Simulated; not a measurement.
# W(100) / 3 layers MgO / W(100) under bias, part 2 of 2

How does W(100) / 3 layers MgO / W(100) conduct as the bias rises, and where does the voltage fall?

unnamed code; plane-wave DFT, PBE+D3(BJ), PAW files; relaxation of a short slab with its lowest layers held; PAW set soft_1 (the session's first sound run).

So far. Step 2 (Relaxing the junction's middle): The largest force component on a free atom ends at 0.015 eV/Å, under the tolerance of 0.03, after 6 steps.

## (3) Under bias

This step: plane-wave DFT, PBE, PAW files; density and current solved under bias between two reservoirs (Landauer), middle relaxed in a short slab, bulk layers laid on; PAW set soft_1.

System of this step: W(100) / 3 layers MgO / W(100). The cell holds 35 atoms: 29 W, 3 O and 3 Mg. Cell: a = 3.165 Å, b = 3.165 Å, c = 64.681 Å, α = 90.0°, β = 90.0°, γ = 90.0°. It derives from MgO and W. Regions: left lead, 15 atoms (15 W); barrier, 6 atoms (3 O and 3 Mg); right lead, 14 atoms (14 W). Vacuum lies along c.

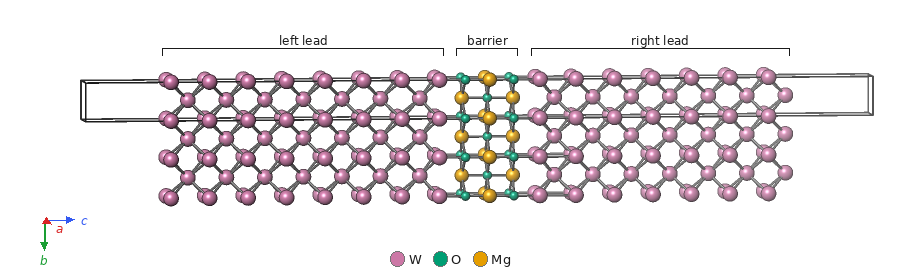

The cell of this step (tungsten pink, oxygen teal, magnesium orange). 1×3×1 cells are drawn. Some periodic images of atoms are drawn too.

Contents of input.yaml:

```yaml
crystal:
  lattice:
    - [3.1648, 0.0, 0.0]
    - [0.0, 3.1648, 0.0]
    - [0.0, 0.0, 64.6809464025]
  atoms:
    - { symbol: W, position: [0.0, 0.0, 0.1082235247] }
    - { symbol: W, position: [0.5, 0.5, 0.1326882255] }
    - { symbol: W, position: [0.0, 0.0, 0.1571529263] }
    - { symbol: W, position: [0.5, 0.5, 0.181617627] }
    - { symbol: W, position: [0.0, 0.0, 0.2060823278] }
    - { symbol: W, position: [0.5, 0.5, 0.2305470286] }
    - { symbol: W, position: [0.0, 0.0, 0.2550117294] }
    - { symbol: W, position: [0.5, 0.5, 0.2794764302] }
    - { symbol: W, position: [0.0, 0.0, 0.3039411309] }
    - { symbol: W, position: [0.5, 0.5, 0.3284058317] }
    - { symbol: W, position: [0.0, 0.0, 0.3528705325] }
    - { symbol: W, position: [0.5, 0.5, 0.3773352333] }
    - { symbol: W, position: [0.0, 0.0, 0.4017999341] }
    - { symbol: W, position: [0.5, 0.5, 0.4273000399] }
    - { symbol: W, position: [0.0, 0.0, 0.4492580024] }
    - { symbol: O, position: [0.0, 0.0, 0.4823405507] }
    - { symbol: Mg, position: [0.5, 0.5, 0.4805989473] }
    - { symbol: O, position: [0.5, 0.5, 0.5130821776] }
    - { symbol: Mg, position: [0.0, 0.0, 0.513082083] }
    - { symbol: O, position: [0.0, 0.0, 0.5438294804] }
    - { symbol: Mg, position: [0.5, 0.5, 0.5455408876] }
    - { symbol: W, position: [0.0, 0.0, 0.5769198801] }
    - { symbol: W, position: [0.5, 0.5, 0.5982000659] }
    - { symbol: W, position: [0.0, 0.0, 0.6226647667] }
    - { symbol: W, position: [0.5, 0.5, 0.6471294675] }
    - { symbol: W, position: [0.0, 0.0, 0.6715941683] }
    - { symbol: W, position: [0.5, 0.5, 0.6960588691] }
    - { symbol: W, position: [0.0, 0.0, 0.7205235698] }
    - { symbol: W, position: [0.5, 0.5, 0.7449882706] }
    - { symbol: W, position: [0.0, 0.0, 0.7694529714] }
    - { symbol: W, position: [0.5, 0.5, 0.7939176722] }
    - { symbol: W, position: [0.0, 0.0, 0.818382373] }
    - { symbol: W, position: [0.5, 0.5, 0.8428470737] }
    - { symbol: W, position: [0.0, 0.0, 0.8673117745] }
    - { symbol: W, position: [0.5, 0.5, 0.8917764753] }
kpoints:
  mp_grid: { grid: [6, 6, 1] }
hamiltonian:
  xc: pbe
  pseudopotentials: { kind: paw, paw: { folder: soft_1 } }
scf:
  occupations: { method: fermi_dirac, width: 0.1 }
  max_iter: 80
output:
  current_voltage:
    leads: [[5, 7], [28, 30]]
    bias: [0.25, 0.5, 1.0]
    kmesh: [16, 16]
    de: 0.036
    electrode_ends: [14, 21]
  write_potential: true
  write_density: true
  volumetric_format: npy
  elf: true
```

On the command line:

```sh
dft run input.yaml --threads 4 --pin off --max-ram 15360MiB --backend cpu --events-out ev --progress --plain --runs-dir out
```

Numbers of over 12 decimals in the logs are rounded to 6 here.

The log of the run:

```text
[...]
Crystal: 35 atoms, lattice volume = 647.842 Å³
Basis set: ecut = 420 eV, 12761 PW (Γ)
Bands: 273, of which v1, the nominal top of the filled ones, is band 227 counted from 1 (226 counted from 0)
Symmetry: 8 space group operations
[...]
k-points: 10 of 36
[...]
SCF iter   1: F=—  HF=-308679.385975 eV  |F-HF|=—  |Δ(HF+E_count)|=         —  Δρ=7.60e-2  dr2=5.36e2  ethr=3.10e-3  ⟨swp⟩=6.9  Hψ=10395  notcnv=0
[...]
SCF iter  13: F=-308665.128671 eV  HF=-308665.128672 eV  |F-HF|=3.65e-8  |Δ(HF+E_count)|=   3.67e-9  Δρ=1.65e-6  dr2=4.79e-8  ethr=2.20e-11  ⟨swp⟩=12.6  Hψ=9016  notcnv=0
SCF 1 converged in 13 iterations: F = -308665.128671 eV  dr2 = 4.79e-8
[...]
bias +0 V, iteration  1: dr2 2.32e-2 eV, mean Fermi level 16.0872 eV
bias +0 V, iteration  2: dr2 4.60e-3 eV, mean Fermi level 16.0907 eV
bias +0 V, iteration  3: dr2 9.03e-4 eV, mean Fermi level 16.0892 eV
bias +0 V, iteration  4: dr2 1.44e-4 eV, mean Fermi level 16.0895 eV
bias +0 V, iteration  5: dr2 1.40e-5 eV, mean Fermi level 16.0898 eV
bias +0 V, iteration  6: dr2 8.09e-7 eV, mean Fermi level 16.0899 eV
bias +0 V, iteration  7: dr2 1.05e-7 eV, mean Fermi level 16.0899 eV
bias +0 V, iteration  8: dr2 1.36e-8 eV, mean Fermi level 16.0900 eV
bias +0.25 V, iteration  1: dr2 8.32e1 eV, mean Fermi level 16.0877 eV
bias +0.25 V, iteration  2: dr2 1.23e1 eV, mean Fermi level 16.0846 eV
bias +0.25 V, iteration  3: dr2 9.83e-2 eV, mean Fermi level 16.0869 eV
bias +0.25 V, iteration  4: dr2 4.69e-3 eV, mean Fermi level 16.0859 eV
bias +0.25 V, iteration  5: dr2 7.52e-4 eV, mean Fermi level 16.0860 eV
bias +0.25 V, iteration  6: dr2 1.36e-4 eV, mean Fermi level 16.0859 eV
bias +0.25 V, iteration  7: dr2 2.29e-5 eV, mean Fermi level 16.0859 eV
bias +0.25 V, iteration  8: dr2 2.77e-6 eV, mean Fermi level 16.0860 eV
bias +0.25 V, iteration  9: dr2 4.19e-7 eV, mean Fermi level 16.0860 eV
bias +0.25 V, iteration 10: dr2 1.07e-7 eV, mean Fermi level 16.0860 eV
bias +0.25 V, iteration 11: dr2 1.45e-8 eV, mean Fermi level 16.0860 eV
bias +0.5 V, iteration  1: dr2 8.63e-4 eV, mean Fermi level 16.0821 eV
bias +0.5 V, iteration  2: dr2 2.33e-4 eV, mean Fermi level 16.0821 eV
bias +0.5 V, iteration  3: dr2 2.94e-5 eV, mean Fermi level 16.0821 eV
bias +0.5 V, iteration  4: dr2 1.24e-5 eV, mean Fermi level 16.0822 eV
bias +0.5 V, iteration  5: dr2 1.72e-6 eV, mean Fermi level 16.0823 eV
bias +0.5 V, iteration  6: dr2 4.82e-8 eV, mean Fermi level 16.0823 eV
bias +1 V, iteration  1: dr2 2.03e-3 eV, mean Fermi level 16.0746 eV
bias +1 V, iteration  2: dr2 4.19e-4 eV, mean Fermi level 16.0745 eV
bias +1 V, iteration  3: dr2 7.66e-4 eV, mean Fermi level 16.0747 eV
bias +1 V, iteration  4: dr2 6.87e-5 eV, mean Fermi level 16.0746 eV
bias +1 V, iteration  5: dr2 5.77e-6 eV, mean Fermi level 16.0747 eV
bias +1 V, iteration  6: dr2 3.10e-7 eV, mean Fermi level 16.0747 eV
bias +1 V, iteration  7: dr2 2.72e-8 eV, mean Fermi level 16.0747 eV
transmission: 172 of 1710 steps passed
transmission: 342 of 1710 steps passed
[...]
transmission: 1755 of 1755 steps passed
[...]
SCF converged after 13 iterations
Free energy (F): -308665.128671 eV
[...]
Internal energy: -308664.456104 eV  (E = F + TS)
E sigma→0 (E₀):  -308664.792388 eV
Entropy (-TS):   -0.672567 eV (-19.216 meV/atom)
Fermi energy:    16.089877 eV
[...]
--- Band table (eV; the first three rows and the last of 10) ---
  k-point 0: bands = [... 223 lower, 15.6904, 15.6904, 15.7978, 15.7985, 15.8613, 15.8786, 15.8786, 15.9618, ... 42 higher]
  k-point 1: bands = [... 223 lower, 15.9422, 16.1470, 16.2086, 16.2137, 16.2139, 16.3692, 16.3789, 16.3891, ... 42 higher]
  k-point 2: bands = [... 223 lower, 15.5974, 15.7357, 15.9096, 15.9903, 16.0773, 16.1557, 16.2671, 16.2897, ... 42 higher]
  k-point 9: bands = [... 223 lower, 17.7271, 17.7271, 17.8118, 17.8118, 17.9934, 17.9946, 18.2288, 18.2288, ... 42 higher]
--- Current–voltage curve ---
  leads      : [5, 7] from 7.00 to 25.99 and [28, 30] from 38.69 to 57.68 Å, reservoirs outside 19.08 and 45.60
  electrodes : end at 29.06 and 37.32 Å
  density    : 394 bands, filled at a thermal energy of 1.000e-1 eV; current at 300 K
  bias (V)   current (A)   every other point   every other energy   edges, levels   drop (V)   electrons moved   misfit (meV)   iterations
        +0      0.0000e0            0.0000e0             0.0000e0        0.0000e0     +0.000            0.00e0          116.3   8
     +0.25     1.4043e-8           1.4800e-8            1.3881e-8      1.7206e-10     +0.247           3.05e-3          114.0   11
      +0.5     2.3695e-8           1.7136e-8            2.3618e-8      1.6582e-10     +0.494           6.15e-3          111.7   6
        +1     4.4422e-8           3.1929e-8            4.5663e-8       1.8309e-9     +0.989           1.23e-2          107.2   7
  At 0 V the conductance is 1.1698e-7 S, 1.1680e12 S/m².
```

The job ended after 21 min (4 threads of Arm Neoverse V2, shared host; peak memory 6.2 GiB).

The column dr2 measures how far the density is from self-consistency, as an energy; F and HF (Harris–Foulkes) agree once it is small.

This step gave:

- free energy: -308665.1287 eV
- energy at zero smearing: -308664.7924 eV
- Fermi energy: 16.09 eV
- conductance at 0 V: 1.17e12 S/m²
- conductance at 0 V per cell: 0.001510 G₀
- current at 0.25 V: 1.40e-8 A
- voltage drop at 0.25 V: 0.2470 V
- current at 0.5 V: 2.37e-8 A
- voltage drop at 0.5 V: 0.4937 V
- current at 1 V: 4.44e-8 A
- voltage drop at 1 V: 0.9888 V
- cell area: 10.02 Å²
- I/V at the lowest positive bias, per cell: 7.25e-4 G₀

Cell area 10.016 Å². Table of current through one cell, I by bias:

| bias (V) | current through one cell, I (nA) |
| --- | --- |
| 0.000 | 0 |
| 0.250 | 14.0 |
| 0.500 | 23.7 |
| 1.000 | 44.4 |

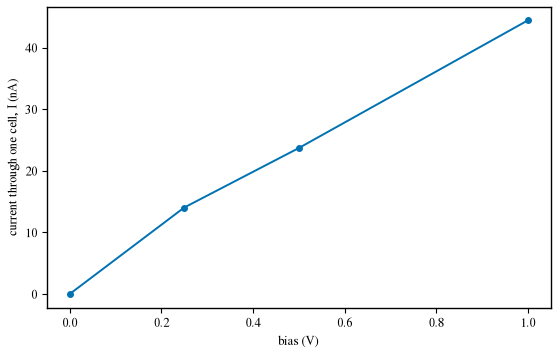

Current through one cell, I against bias.

Curves for up to five of the biases; the window between the two Fermi levels is ±V/2. The transmission per spin, zone mean by energy, zero at the mean Fermi level; read off at these points:

```
energy (eV)      0 V   0.25 V    0.5 V      1 V
      -0.70        -        -        -   8.4e-4
      -0.60        -        -        -   7.1e-4
      -0.50        -        -  0.00127   6.6e-4
      -0.47        -        -  0.00160   5.5e-4
      -0.40        -        -  0.00118   4.9e-4
      -0.30        -  0.00129   7.9e-4   4.0e-4
      -0.25   0.0300  0.00132  0.00113   3.8e-4
      -0.20  0.00697  0.00114   7.3e-4   3.5e-4
      -0.14  0.00334  0.00702   5.5e-4   3.4e-4
      -0.10  0.00290   9.6e-4   5.6e-4   3.7e-4
       0.00   5.8e-4   4.1e-4   5.7e-4   5.8e-4
       0.10   2.9e-4   2.8e-4   2.5e-4   3.4e-4
       0.20   3.6e-4   2.1e-4   2.2e-4   5.9e-4
       0.30        -   3.9e-4   1.9e-4   8.3e-4
       0.40        -        -   4.4e-4   3.7e-4
       0.50        -        -  0.00105   3.3e-4
       0.60        -        -        -  0.00122
       0.70        -        -        -  0.00725
```

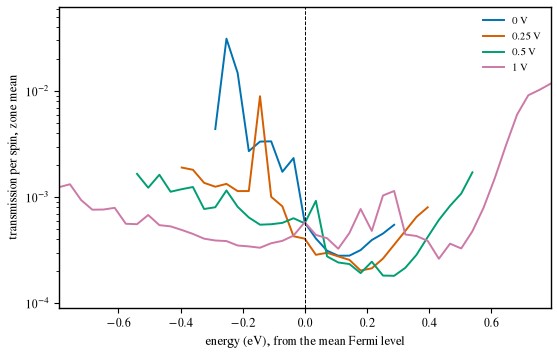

Transmission per spin, zone mean, plotted against energy.

The open channels of the leads at 0 V, zone mean by energy, zero at the Fermi level:

| energy (eV) | channels left | channels right |
| --- | --- | --- |
| -0.288 | 1.13 | 1.13 |
| -0.252 | 1.16 | 1.16 |
| -0.216 | 1.16 | 1.16 |
| -0.180 | 1.15 | 1.15 |
| -0.144 | 1.18 | 1.15 |
| -0.108 | 1.18 | 1.18 |
| -0.072 | 1.16 | 1.18 |
| -0.036 | 1.26 | 1.26 |
| 0.000 | 1.32 | 1.32 |
| 0.036 | 1.41 | 1.41 |
| 0.072 | 1.38 | 1.45 |
| 0.108 | 1.38 | 1.40 |
| 0.144 | 1.46 | 1.43 |
| 0.180 | 1.49 | 1.40 |
| 0.216 | 1.49 | 1.49 |
| 0.252 | 1.59 | 1.49 |
| 0.288 | 1.63 | 1.57 |

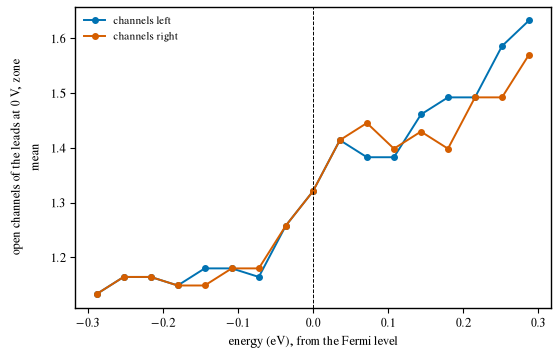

Open channels of the leads at 0 V, zone mean against energy.

Hartree potential energy less that at 0 V, planar mean against z:

```csv
z (Å),0.25 V (eV),0.5 V (eV),1 V (eV)
5,0.116,0.232,0.466
10,0.121,0.243,0.485
15,0.121,0.242,0.484
20,0.121,0.242,0.485
25,0.121,0.242,0.485
30,0.117,0.238,0.478
35,-0.0825,-0.166,-0.332
40,-0.129,-0.257,-0.516
45,-0.126,-0.252,-0.505
50,-0.127,-0.255,-0.510
55,-0.130,-0.259,-0.516
60,-0.116,-0.234,-0.472
```

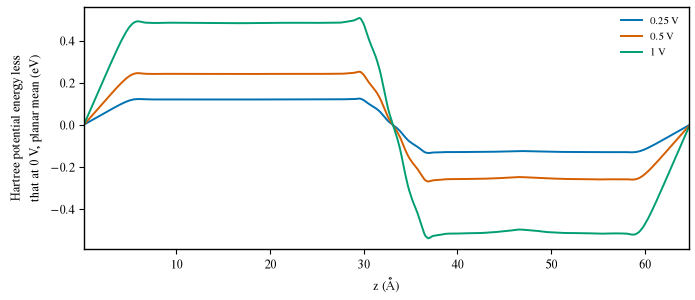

Hartree potential energy less that at 0 V, planar mean against z.

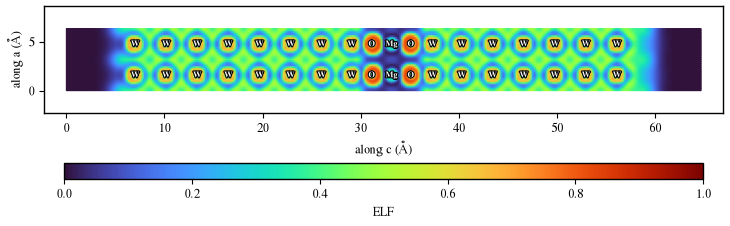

ELF in the ca plane at fractional y = 0.000, with atoms of W and O and Mg within 0.2 Å of it. It is the smooth field of the valence electrons, not physical close to the nuclei. The map starts off the cell's origin, so that atoms lie inside it.

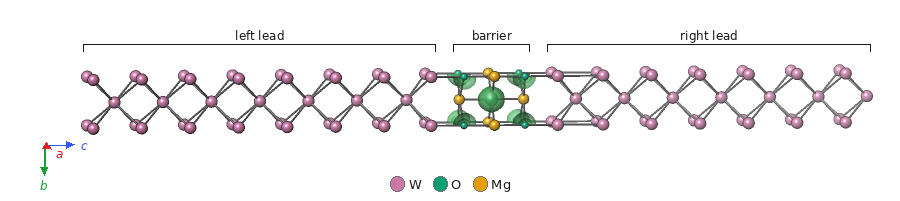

Surface of ELF = 0.76.

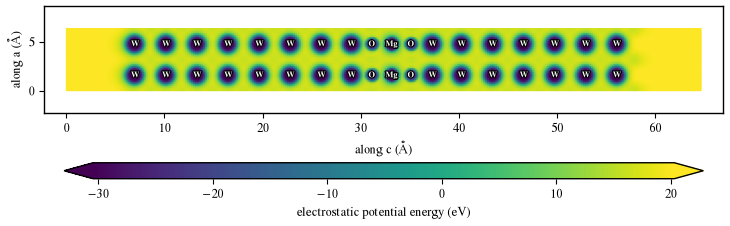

Electrostatic potential energy in the ca plane at fractional y = 0.000, with atoms of W and O and Mg within 0.2 Å of it. With pseudopotentials it is smooth inside the atoms' cores, unlike the true potential. The map starts off the cell's origin, so that atoms lie inside it.

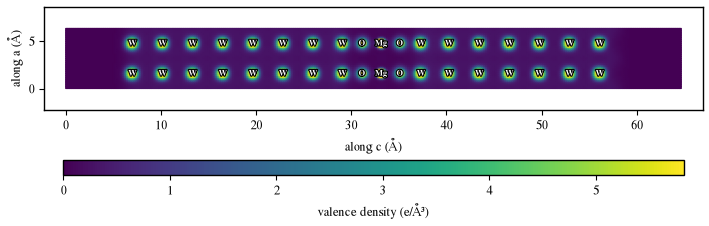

Valence density in the ca plane at fractional y = 0.000, with atoms of W and O and Mg within 0.2 Å of it. It is the smooth field of the valence electrons, not physical close to the nuclei. The map starts off the cell's origin, so that atoms lie inside it.

The biased cycles converged, and the potential of a lead differs from one period to the next by at most 116 meV, more than the few hundredths of an eV wanted.

By hand: at 1 V the transmission averages 4.8e-4 per spin between −V/2 and V/2, so I ≈ G0 T V = 7.748×10⁻⁵ S × 4.8e-4 × 1 V = 3.7e-8 A, against 4.4e-8 A from the program's sum. The plain mean is rough: it gives the window sharp edges and knows nothing of levels between the steps.

## (4) Slope of the curve

This step: plane-wave DFT, PBE, PAW files; density and current solved under bias between two reservoirs (Landauer), differences of the sweep; PAW set soft_1.

Table of dI/dV by differences by bias:

| bias (V) | dI/dV by differences (G0 a cell) |
| --- | --- |
| 0.125 | 7.2e-4 |
| 0.375 | 5.0e-4 |
| 0.750 | 5.4e-4 |

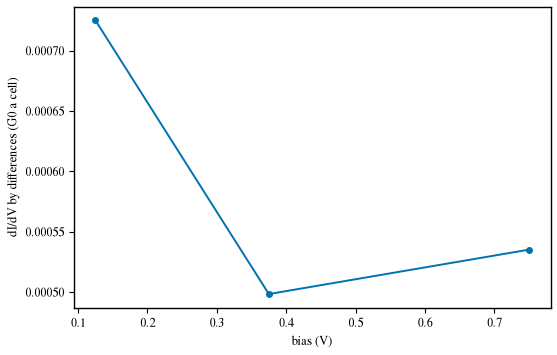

dI/dV by differences, plotted against bias.

## (5) Outcome

| Item | Value |
| --- | --- |
| conductance at 0 V | 1.2e12 S/m² |
| current density at 0.25 V | 1.40e11 A/m² |
| current density at 0.5 V | 2.37e11 A/m² |
| current density at 1 V | 4.44e11 A/m² |
| voltage drop at 1 V | 0.989 V |

The junction passes 4.4e11 A/m² at 1 V and has a conductance of 1.2e12 S/m² at 0 V. With 0.0015 G0 per surface cell the junction is in the tunnelling regime. 98.9 % of the bias falls between the cuts in the two leads at 1 V, the rest at the reservoirs. I/V changes by a factor of 0.79 from 0.25 to 1 V: the curve is sublinear. The conductance at 0 V is 2.1 times I/V at 0.25 V: the program adds narrow levels between its energy steps, which lift the value at 0 V over the thermal mean of the listed points, 0.0011, and weigh less under bias. The leads' potential fails to repeat by up to 116 meV, more than the few hundredths of an eV wanted. On every other k-point the current differs by up to 28 % (at 1 V), so the mesh isn't converged. A semilocal functional makes the barrier's gap too small, which is expected to leave the current too high. Spin-orbit coupling is left out, which matters for W. The MgO is strained by 6.3 % in plane.

[Logs are printed without paths, hosts, clocks, repeated set-up lines and the standing remarks that a program may print on its own settings, such as how far it seeks lower states.]

[Hosts, paths, dates, database ids (printed as entryN), source tags and the programs' standing remarks are cut or masked in the printed files.]
